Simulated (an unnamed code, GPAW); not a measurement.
# 1T-MgBr2 under alpha-Ga2Se3 ferroelectric layer, AB in an electric field

Aim: the dipole that a field along the normal induces in 1T-MgBr2 under alpha-Ga2Se3 ferroelectric layer, AB.

Program: GPAW 26.7.0 and the unnamed code. Level of theory: unnamed-code plane waves; layer without images along its normal, relaxation of atoms and in-plane cell, with D3(BJ) dispersion, in the first sound run; inputs show where later runs differ. Results are calculated unless marked as measured.

**1. The structure**

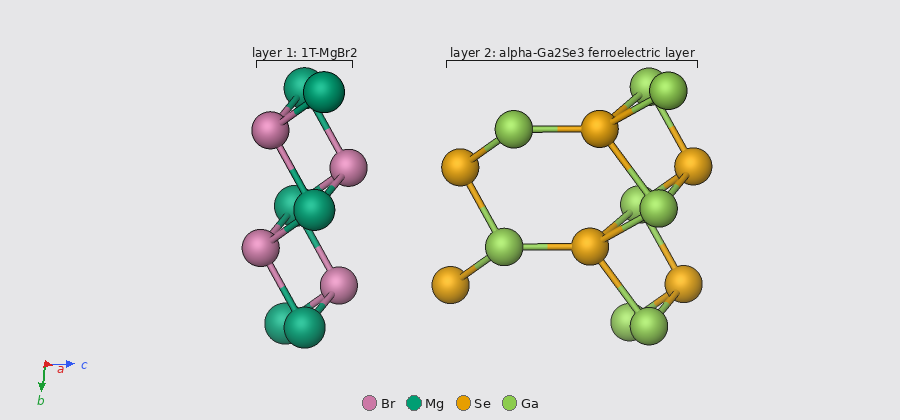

The cell as given, from the side, with the c axis across the page (bromine pink, magnesium teal, selenium orange, gallium green). 1×2×1 cells are drawn. Some periodic images of atoms are drawn too.

The cell holds 8 atoms: 2 Br, 1 Mg, 3 Se and 2 Ga. Cell: a = 3.860 Å, b = 3.860 Å, c = 26.196 Å, α = 90.0°, β = 90.0°, γ = 120.0°. Regions: layer 1: 1T-MgBr2, 3 atoms (2 Br and 1 Mg); layer 2: alpha-Ga2Se3 ferroelectric layer, 5 atoms (3 Se and 2 Ga). Vacuum lies along c.

**2. Relaxation**

Forces are removed first; all later runs use this geometry.

input.yaml

```yaml
crystal:
  lattice:
    - [3.86, 0.0, 0.0]
    - [-1.93, 3.3428580586, 0.0]
    - [0.0, 0.0, 26.1963608056]
  atoms:
    - { symbol: Br, position: [0.6666666667, 0.3333333333, 0.2672126885] }
    - { symbol: Mg, position: [0.0, 0.0, 0.3144752143] }
    - { symbol: Br, position: [0.3333333333, 0.6666666667, 0.3617377403] }
    - { symbol: Se, position: [0.3333333333, 0.6666666667, 0.4819834501] }
    - { symbol: Ga, position: [0.6666666667, 0.3333333333, 0.5292997947] }
    - { symbol: Se, position: [0.6666666667, 0.3333333333, 0.6216790385] }
    - { symbol: Ga, position: [0.0, 0.0, 0.68507076] }
    - { symbol: Se, position: [0.3333333333, 0.6666666667, 0.7327873115] }
  periodic: [true, true, false]
kpoints:
  mp_grid: { grid: [9, 9, 1] }
hamiltonian:
  xc: pbe
  dispersion: d3bj
scf:
  occupations: { method: fermi_dirac, width: 0.05 }
relax:
  f_tol: 0.01
  max_steps: 90
  cell: {}
```

Launch:

```sh
dft run input.yaml --threads 4 --pin off --max-ram 8192MiB --backend cpu --events-out ev --progress --plain --runs-dir out
```

Numbers of over 12 decimals in the logs are rounded to 6 here.

What it wrote:

```text
Warning: crystal.periodic: the lattice vector that does not repeat stood 0.000° off the slab's normal, 26.196 Å along it as the deck builds it. The run solves the slab on a vector along the normal, 48.193 Å long, with every atom where it was (on the deck's vector they left 14.00 Å outside them, and the widest stretch free of ions among them is 3.15 Å). A fractional position that the run reports is one of the run's ce [...]
crystal.periodic: the lattice vector that does not repeat stood 0.000° off the slab's normal, 26.196 Å along it as the deck builds it. The run solves the slab on a vector along the normal, 48.193 Å long, with every atom where it was (on the deck's vector they left 14.00 Å outside them, and the widest stretch free of ions among them is 3.15 Å). A fractional position that the run reports is one of the run's cell, which [...]
Engine: dft, x86_64-unknown-linux-gnu
Pseudopotentials: kind: paw
Pseudopotential: Br, paw, valence charge 7, recommended cutoff 420 eV (normal), Br.paw
Pseudopotential: Mg, paw, valence charge 10, recommended cutoff 420 eV (normal), Mg.paw
Pseudopotential: Se, paw, valence charge 16, recommended cutoff 420 eV (normal), Se.paw
Pseudopotential: Ga, paw, valence charge 13, recommended cutoff 420 eV (normal), Ga.paw
Functional definition: PBE
  parameter kappa = 0.804
  parameter beta = 0.066725
  exchange = pbe_x(kappa = kappa, mu = beta*pi^2/3)
  correlation = pbe_c(beta = beta)
Crystal: 8 atoms, lattice volume = 621.852 Å³
Basis set: ecut = 420 eV, 12233 PW (Γ), exchange–correlation on 54×54×648 points (8 copies of the dense FFT grid, shifted against one another)
Bands: 59, of which v1, the nominal top of the filled ones, is band 49 counted from 1 (48 counted from 0)
Symmetry: 6 space group operations
Space group: P3m1 (ITA 156), of the structure as read, at distance tolerance 8.5e-5 Å
k-points: 12 of 81 (time reversal used)
Non-local potential: Br, projectors of the file, l = 0: 2, l = 1: 2, l = 2: 2
Non-local potential: Mg, projectors of the file, l = 0: 3, l = 1: 2, l = 2: 1
Non-local potential: Se, projectors of the file, l = 0: 2, l = 1: 2, l = 2: 3, l = 3: 1
Non-local potential: Ga, projectors of the file, l = 0: 2, l = 1: 2, l = 2: 3, l = 3: 1
PAW form: soft (Blöchl's): semilocal exchange-correlation on the pseudo side does not see the compensation charge
PAW one-centre angular grid: Br, 110 points (default); XC on 64 Gauss nodes
PAW one-centre angular grid: Mg, 110 points (default); XC on 64 Gauss nodes
PAW one-centre angular grid: Se, 590 points (default); XC on 64 Gauss nodes
PAW one-centre angular grid: Ga, 590 points (default); XC on 64 Gauss nodes
Initial density: superposition of atomic densities (neutral atoms: chi_scale 0, normalization atom), corrected by the library's trained network
Initial wavefunctions: pseudopotential atomic-orbital guess
Functional: x = pbe(κ = 0.804, μ = 0.219515), c = pbe(β = 0.066725)
SCF iter   1: F=—  HF=-31471.726063 eV  |F-HF|=—  |Δ(HF+E_count)|=         —  Δρ=1.10e-3  dr2=1.66e-1  ethr=1.77e-3  ⟨swp⟩=11.8  Hψ=3711  notcnv=0  defer=20
preconditioner: auto → Resta (q_TF=auto, 2.005 Å⁻¹)  ε∞=1.8  [insulator: Δε(μ)=1.160 eV  Ē_g=13.273 eV  σ=0.050 eV  W_gap=1.00  n_scr=96 (ndim 8)  ℏωp=11.5 eV  f_vac=0.677  D(μ)=0.00/eV (n_scr^D=0)  ε∞_Penn≈1.8  vacuum switching on, ρ_ref=1.3e-2 e/Å³]
SCF iter   2: F=—  HF=-31471.799546 eV  |F-HF|=—  |Δ(HF+E_count)|=   7.35e-2  Δρ=2.89e-3  dr2=1.15e0  ethr=1.69e-4  ⟨swp⟩=4.7  Hψ=1339  notcnv=0  defer=46
SCF iter   3: F=—  HF=-31471.716200 eV  |F-HF|=—  |Δ(HF+E_count)|=   8.33e-2  Δρ=4.77e-4  dr2=1.33e-2  ethr=1.69e-4  ⟨swp⟩=3.7  Hψ=1019  notcnv=0  defer=36
SCF iter   4: F=—  HF=-31471.715247 eV  |F-HF|=—  |Δ(HF+E_count)|=   9.53e-4  Δρ=2.26e-4  dr2=5.65e-4  ethr=1.35e-5  ⟨swp⟩=2.2  Hψ=1068  notcnv=0  defer=34
SCF iter   5: F=—  HF=-31471.715590 eV  |F-HF|=—  |Δ(HF+E_count)|=   3.44e-4  Δρ=8.20e-5  dr2=1.26e-4  ethr=5.77e-7  ⟨swp⟩=3.0  Hψ=1318  notcnv=0  defer=34
SCF iter   6: F=—  HF=-31471.715594 eV  |F-HF|=—  |Δ(HF+E_count)|=   3.72e-6  Δρ=3.65e-5  dr2=9.41e-6  ethr=1.29e-7  ⟨swp⟩=2.5  Hψ=951  notcnv=0  defer=34
SCF iter   7: F=—  HF=-31471.715722 eV  |F-HF|=—  |Δ(HF+E_count)|=   1.28e-4  Δρ=9.40e-6  dr2=7.96e-7  ethr=9.61e-9  ⟨swp⟩=2.7  Hψ=1297  notcnv=0  defer=34
SCF iter   8: F=—  HF=-31471.715722 eV  |F-HF|=—  |Δ(HF+E_count)|=   3.01e-7  Δρ=4.35e-6  dr2=1.64e-7  ethr=8.12e-10  ⟨swp⟩=3.1  Hψ=1409  notcnv=0  defer=34
SCF iter   9: F=-31471.715722 eV  HF=-31471.715722 eV  |F-HF|=4.68e-8  |Δ(HF+E_count)|=   2.16e-7  Δρ=1.83e-6  dr2=5.57e-8  ethr=1.02e-10  ⟨swp⟩=6.0  Hψ=3107  notcnv=0
SCF 1 converged in 9 iterations: F = -31471.715722 eV  dr2 = 5.57e-8
  greatest PAW one-centre occupation: 1.000 electrons in one spin orbital (limit 2), on the Mg atom at site 1 (counted from 0), in its partial waves of l = 0
relax step   1: F+E_penalty+E_count = -31471.71572201 eV  Δ(F+E_penalty+E_count) = +0.000e0 eV  max|allowed force component| = 1.884e0 eV/Å  Δτ_max = 0.0000 Å  P = +0.342 N/m  Ω = 621.852 Å³  fix = [c, alpha, beta]  reactions: c +0.000 N/m  (9 SCF iters, dr2 threshold 1.00e-7 eV, accepted)
Crystal: 8 atoms, lattice volume = 620.299 Å³
Basis set: ecut = 420 eV, 12185 PW (Γ), exchange–correlation on 54×54×648 points (8 copies of the dense FFT grid, shifted against one another)
Initial density: handed on by an earlier stage of this run
Initial wavefunctions: those handed on with the density
iter 1 solved again at ethr=9.58e-5 eV; its pass at ethr=3.10e-3 eV (dr2=9.39e-2 eV) is discarded
SCF iter   1: F=—  HF=-31472.224425 eV  |F-HF|=—  |Δ(HF+E_count)|=         —  Δρ=2.87e-3  dr2=9.23e-2  ethr=9.58e-5  ⟨swp⟩=4.3  Hψ=3655  notcnv=0
preconditioner: auto → Resta (q_TF=auto, 2.006 Å⁻¹)  ε∞=1.8  [insulator: Δε(μ)=0.938 eV  Ē_g=13.267 eV  σ=0.050 eV  W_gap=1.00  n_scr=96 (ndim 8)  ℏωp=11.5 eV  f_vac=0.674  D(μ)=0.00/eV (n_scr^D=0)  ε∞_Penn≈1.8  vacuum switching on, ρ_ref=1.3e-2 e/Å³]
SCF iter   2: F=—  HF=-31472.228846 eV  |F-HF|=—  |Δ(HF+E_count)|=   4.42e-3  Δρ=1.78e-3  dr2=2.41e-1  ethr=9.42e-5  ⟨swp⟩=5.3  Hψ=1325  notcnv=0  defer=16  recentre
SCF iter   3: F=—  HF=-31472.216120 eV  |F-HF|=—  |Δ(HF+E_count)|=   1.27e-2  Δρ=1.80e-3  dr2=6.59e-2  ethr=9.42e-5  ⟨swp⟩=3.7  Hψ=1047  notcnv=0  defer=45
SCF iter   4: F=—  HF=-31472.209112 eV  |F-HF|=—  |Δ(HF+E_count)|=   7.01e-3  Δρ=5.63e-4  dr2=1.74e-3  ethr=6.72e-5  ⟨swp⟩=3.0  Hψ=1062  notcnv=0  defer=41
SCF iter   5: F=—  HF=-31472.208903 eV  |F-HF|=—  |Δ(HF+E_count)|=   2.09e-4  Δρ=1.80e-4  dr2=4.06e-4  ethr=1.77e-6  ⟨swp⟩=3.0  Hψ=1252  notcnv=0  defer=41
[...]
relax step   4: F+E_penalty+E_count = -31472.46355375 eV  Δ(F+E_penalty+E_count) = -6.998e-2 eV  max|allowed force component| = 1.394e-1 eV/Å  Δτ_max = 0.1946 Å  P = -0.176 N/m  Ω = 605.991 Å³  energy of the carried Pulay correction = +6.555e-4 eV  fix = [c, alpha, beta]  reactions: c -0.000 N/m  (8 SCF iters, dr2 threshold 8.00e-7 eV, accepted)
relax step   5: F+E_penalty+E_count = -31472.47905190 eV  Δ(F+E_penalty+E_count) = -1.550e-2 eV  max|allowed force component| = 2.282e-1 eV/Å  Δτ_max = 0.2000 Å  P = -0.152 N/m  Ω = 602.344 Å³  energy of the carried Pulay correction = +8.086e-4 eV  fix = [c, alpha, beta]  reactions: c -0.000 N/m  (8 SCF iters, dr2 threshold 8.00e-7 eV, accepted)
relax step   6: F+E_penalty+E_count = -31472.47271659 eV  Δ(F+E_penalty+E_count) = +6.335e-3 eV  max|allowed force component| = 5.049e-1 eV/Å  Δτ_max = 0.0375 Å  P = +0.313 N/m  Ω = 601.297 Å³  energy of the carried Pulay correction = +8.528e-4 eV  fix = [c, alpha, beta]  (8 SCF iters, dr2 threshold 8.00e-7 eV, rejected (line search))
relax step   7: F+E_penalty+E_count = -31472.48455492 eV  Δ(F+E_penalty+E_count) = -5.503e-3 eV  max|allowed force component| = 5.898e-2 eV/Å  Δτ_max = 0.0184 Å  P = -0.020 N/m  Ω = 601.662 Å³  energy of the carried Pulay correction = +8.374e-4 eV  fix = [c, alpha, beta]  reactions: c -0.000 N/m  (14 SCF iters, accepted)
relax step   8: F+E_penalty+E_count = -31472.48501638 eV  Δ(F+E_penalty+E_count) = -4.615e-4 eV  max|allowed force component| = 3.524e-3 eV/Å  Δτ_max = 0.0101 Å  P = +0.136 N/m  Ω = 600.846 Å³  energy of the carried Pulay correction = +8.718e-4 eV  fix = [c, alpha, beta]  reactions: c +0.000 N/m  (6 SCF iters, dr2 threshold 2.17e-7 eV, accepted)
relax step   9: F+E_penalty+E_count = -31472.48506856 eV  Δ(F+E_penalty+E_count) = -5.218e-5 eV  max|allowed force component| = 4.657e-3 eV/Å  Δτ_max = 0.0042 Å  P = +0.075 N/m  Ω = 601.181 Å³  energy of the carried Pulay correction = +8.576e-4 eV  fix = [c, alpha, beta]  reactions: c +0.000 N/m  (7 SCF iters, dr2 threshold 9.44e-9 eV, accepted)
relax step  10: F+E_penalty+E_count = -31472.48508082 eV  Δ(F+E_penalty+E_count) = -1.226e-5 eV  max|allowed force component| = 3.276e-3 eV/Å  Δτ_max = 0.0054 Å  P = +0.003 N/m  Ω = 601.720 Å³  energy of the carried Pulay correction = +8.349e-4 eV  fix = [c, alpha, beta]  reactions: c +0.000 N/m  (7 SCF iters, dr2 threshold 2.87e-9 eV, accepted)
Initial wavefunctions: pseudopotential atomic-orbital guess (no wavefunctions were taken with the density)
iter 1 solved again at ethr=2.13e-6 eV; its pass at ethr=3.10e-3 eV (dr2=2.08e-3 eV) is discarded
SCF iter   1: F=—  HF=-31472.484016 eV  |F-HF|=—  |Δ(HF+E_count)|=         —  Δρ=1.60e-5  dr2=5.04e-7  ethr=2.13e-6  ⟨swp⟩=4.8  Hψ=6358  notcnv=0
eigensolver tolerance schedule: the retry pair's looser diagonalisation over-reported the residual by 4132.61 of it (diagonalisation noise at an unbounded share of the residual, at the tolerance the schedule requests for it); recorded, not acted on — ethr = c·dr2/N_el stays at c = 1.0e-1
preconditioner: auto → Resta (q_TF=auto, 2.016 Å⁻¹)  ε∞=1.8  [insulator: Δε(μ)=1.049 eV  Ē_g=13.286 eV  σ=0.050 eV  W_gap=1.00  n_scr=84 (ndim 8)  ℏωp=11.7 eV  f_vac=0.664  D(μ)=0.00/eV (n_scr^D=0)  ε∞_Penn≈1.8  vacuum switching on, ρ_ref=1.3e-2 e/Å³]
SCF iter   2: F=—  HF=-31472.484186 eV  |F-HF|=—  |Δ(HF+E_count)|=   1.70e-4  Δρ=1.36e-5  dr2=5.05e-7  ethr=5.15e-10  ⟨swp⟩=5.4  Hψ=2446  notcnv=0
SCF iter   3: F=—  HF=-31472.484186 eV  |F-HF|=—  |Δ(HF+E_count)|=   1.87e-7  Δρ=3.00e-6  dr2=5.01e-7  ethr=5.15e-10  ⟨swp⟩=2.2  Hψ=1058  notcnv=0
SCF iter   4: F=—  HF=-31472.484186 eV  |F-HF|=—  |Δ(HF+E_count)|=   5.76e-8  Δρ=3.37e-6  dr2=1.34e-6  ethr=5.11e-10  ⟨swp⟩=3.0  Hψ=1025  notcnv=0
SCF iter   5: F=—  HF=-31472.484186 eV  |F-HF|=—  |Δ(HF+E_count)|=   9.61e-8  Δρ=1.37e-6  dr2=2.05e-7  ethr=5.11e-10  ⟨swp⟩=1.9  Hψ=839  notcnv=0
SCF iter   6: F=—  HF=-31472.484186 eV  |F-HF|=—  |Δ(HF+E_count)|=   1.83e-8  Δρ=4.21e-7  dr2=1.36e-8  ethr=2.10e-10  ⟨swp⟩=1.9  Hψ=991  notcnv=0
SCF iter   7: F=—  HF=-31472.484186 eV  |F-HF|=—  |Δ(HF+E_count)|=   1.26e-9  Δρ=1.23e-7  dr2=3.14e-10  ethr=1.39e-11  ⟨swp⟩=2.5  Hψ=975  notcnv=0
SCF iter   8: F=—  HF=-31472.484186 eV  |F-HF|=—  |Δ(HF+E_count)|=  1.16e-10  Δρ=7.33e-8  dr2=3.89e-11  ethr=1.00e-12  ⟨swp⟩=2.2  Hψ=1096  notcnv=0
SCF iter   9: F=-31472.484186 eV  HF=-31472.484186 eV  |F-HF|=4.62e-10  |Δ(HF+E_count)|=  5.46e-11  Δρ=3.60e-8  dr2=5.12e-12  ethr=1.00e-12  ⟨swp⟩=8.8  Hψ=4073  notcnv=0
SCF 11 converged in 9 iterations: F = -31472.484186 eV  dr2 = 5.12e-12
relax step  11: F+E_penalty+E_count = -31472.48418589 eV  Δ(F+E_penalty+E_count) = +8.949e-4 eV  max|allowed force component| = 3.350e-3 eV/Å  Δτ_max = 0.0000 Å  P = +0.007 N/m  Ω = 601.720 Å³  fix = [c, alpha, beta]  reactions: c +0.000 N/m  stress off target by 7.01e-3 N/m on what of the cell is left free  SCF on the basis re-selected at this cell (its energy is not comparable with the rows above)  (9 SCF iters)
basis re-selected at this cell: Δ(F+E_penalty+E_count) = +8.949e-4 eV, ΔP = +0.004 N/m vs the last step (what re-selecting the basis moved, of the pressure what is left beyond the Pulay correction that the steps carried, after the strain that the cell walked since its last selection, with what the two solves' SCF thresholds leave and, on support functions, any second-order correction that the steps lacked; it is no m [...]
SCF converged after 9 iterations
Free energy (F): -31472.484186 eV
Harris-Foulkes:  -31472.484186 eV  (|F-HF|=4.62e-10)
Internal energy: -31472.484183 eV  (E = F + TS)
E sigma→0 (E₀):  -31472.484184 eV
Entropy (-TS):   -0.000003 eV (-0.000 meV/atom)
Fermi energy:    -4.862355 eV
--- Per-component energies (eV) ---
  E_band       = -2896.247909
  E_kinetic    = 930.669683
  E_local      = -514027.992435  (includes V_loc(G=0)·N_el)
  E_nonlocal   = -697.897634
  E_hartree    = 255889.646315
  E_xc         = -1008.349897
  E_vxc        = -654.561382  (∫ρ·V_xc dr)
  E_paw        = -14502.369842  (= ΣΔE_a)
  E_vpaw       = -225.757167  (= ΣTr[D̂ρ^β])
  E_aug_tail   = -0.002024  (compensation charges beyond the density's cutoff)
  E_ewald      = 241945.845830
  E_disp       = -2.034179  (pairwise vdW)
  E_smearing   = -0.000003  (= −TS)
  E_closure    = -0.000000  (closes the sum)
  Σ components = -31472.484186   (vs F -31472.484186, Δ=0.00e0)
--- Forces (eV/Å), atoms counted from 1 ---
  atom   1  Br    -0.00000000     0.00000000    -0.00088526
  atom   2  Mg     0.00000000    -0.00000000    -0.00084324
  atom   3  Br     0.00000000     0.00000000     0.00196818
  atom   4  Se    -0.00000000     0.00000000    -0.00034950
  atom   5  Ga     0.00000000     0.00000000    -0.00055045
  atom   6  Se     0.00000000     0.00000000    -0.00193839
  atom   7  Ga     0.00000000     0.00000000    -0.00075165
  atom   8  Se     0.00000000     0.00000000     0.00335043
  max |Σ_I F_I| component: 1.16e-7 eV/Å
--- 2D stress c σ (N/m, compression-positive) ---
        0.007011       0.000000       0.000000
       -0.000000       0.007011       0.000000
        0.000000       0.000000       0.000000
  P = ½ c Tr σ = 0.0070 N/m
--- Relaxed structure (10 steps of the walk, 9 accepted, 1 SCFs on fresh bases) ---
  F+E_penalty+E_count = -31472.48418589 eV   max|allowed force component| = 3.350e-3 eV/Å   (the final SCF, on the basis selected at the relaxed cell)
  cell:  # Å, volume = 601.7199 Å³
    - [3.797005, -2.3312953022752496e-18, 0]
    - [-1.898502, 3.288303, 0]
    - [0, 0, 48.192722]
  atoms:
    - { symbol: Br, position: [0.666667, 0.333333, 0.128633] }
    - { symbol: Mg, position: [-1.477422189472359e-17, 0, 0.160282] }
    - { symbol: Br, position: [0.333333, 0.666667, 0.191891] }
    - { symbol: Se, position: [0.333333, 0.666667, 0.271443] }
    - { symbol: Ga, position: [0.666667, 0.333333, 0.295305] }
    - { symbol: Se, position: [0.666667, 0.333333, 0.343898] }
    - { symbol: Ga, position: [6.215172632245779e-18, 0, 0.376871] }
    - { symbol: Se, position: [0.333333, 0.666667, 0.402848] }
```

It took 1.9 min on 4 threads of Intel Xeon Platinum 8488C (Sapphire Rapids), shared host; peak memory 1.4 GiB.

Relaxation path:

```tsv
step	energy less that of the first step (eV)	largest force component (eV/Å)	volume (Å³)
1	0.0000	1.8841	621.85
2	-0.4933	0.6733	620.30
3	-0.6778	0.3133	614.87
4	-0.7478	0.1394	605.99
5	-0.7633	0.2282	602.34
6	-0.7570	0.5049	601.30
7	-0.7688	0.0590	601.66
8	-0.7693	0.0035	600.85
9	-0.7693	0.0047	601.18
10	-0.7694	0.0033	601.72
11*	-0.7685	0.0034	601.72
```

Relaxation steps marked * repeat the geometry before them on a plane-wave basis chosen anew for their cell, so energy and pressure can jump there. Relaxation step 6 was tried and not accepted.

The run keeps the 6 symmetry operations that it works with, so distortions that break them were not tested.

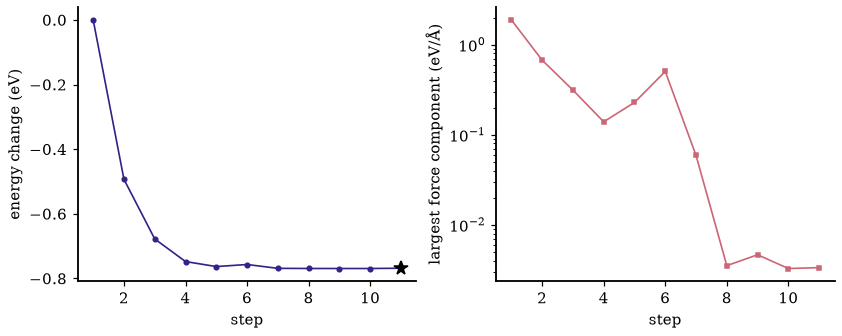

Energy and largest force along the relaxation. Stars mark steps on a basis chosen anew.

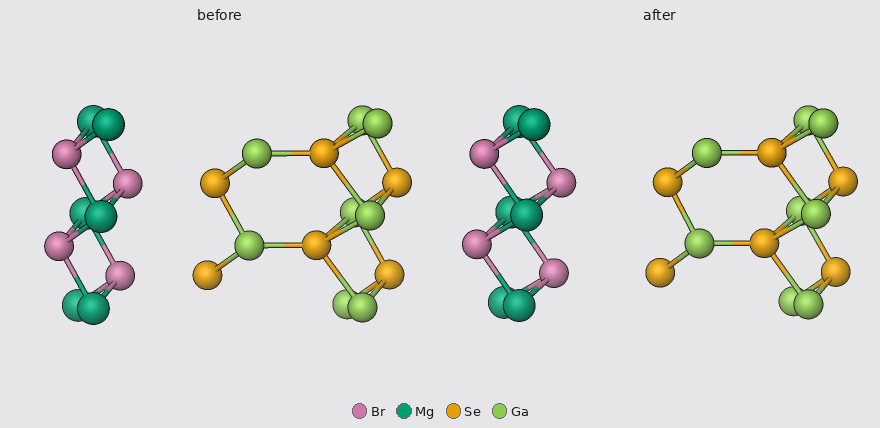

The structure before and after the relaxation, drawn at the same scale.

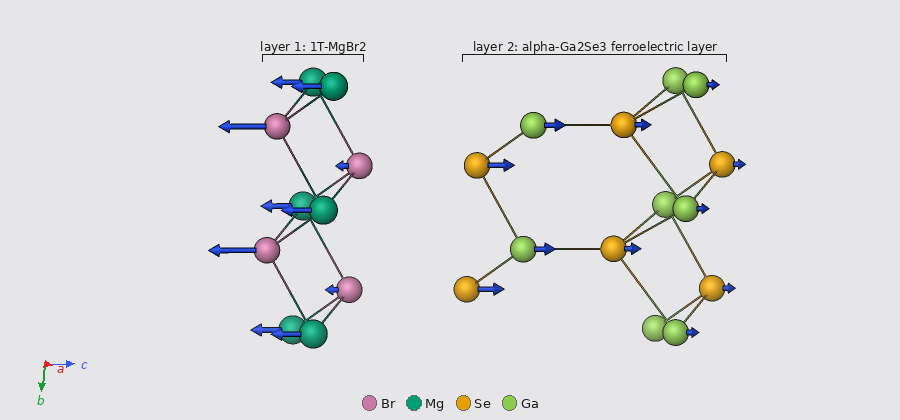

Displacements in the relaxation, exaggerated, measured against the changing cell; the longest in the cell stands for 0.80 Å. 1×2×1 cells are drawn. Some periodic images of atoms are drawn too.

```tsv
cell as run	before	after	change
a (Å)	3.860	3.797	-1.6 %
b (Å)	3.860	3.797	-1.6 %
```

The atoms that moved most (Å, along periodic axes as changes of fractional coordinates times the final cell, across vacuum about the mean position):

```tsv
atom	dx	dy	dz	length
Br1	0.000	0.000	-0.801	0.801
Mg2	0.000	0.000	-0.514	0.514
Se4	0.000	0.000	0.455	0.455
Ga5	0.000	0.000	0.366	0.366
Se6	0.000	0.000	0.288	0.288
Br3	0.000	0.000	-0.228	0.228
Se8	0.000	0.000	0.218	0.218
Ga7	0.000	0.000	0.216	0.216
```

Numbers from this step:

| Quantity | Value |
| --- | --- |
| free energy | -31472.4842 eV |
| gap by band count | 1.049 eV |
| symmetry operations | 6 |

The relaxation lowered the energy of the cell by 0.768 eV.

(Part 1 of 3 ends here.)

[Logs are printed without paths, hosts, clocks, repeated set-up lines and the standing remarks that a program may print on its own settings, such as how far it seeks lower states.]

[Hosts, paths, dates, database ids (printed as entryN), source tags and the programs' standing remarks are cut or masked in the printed files.]
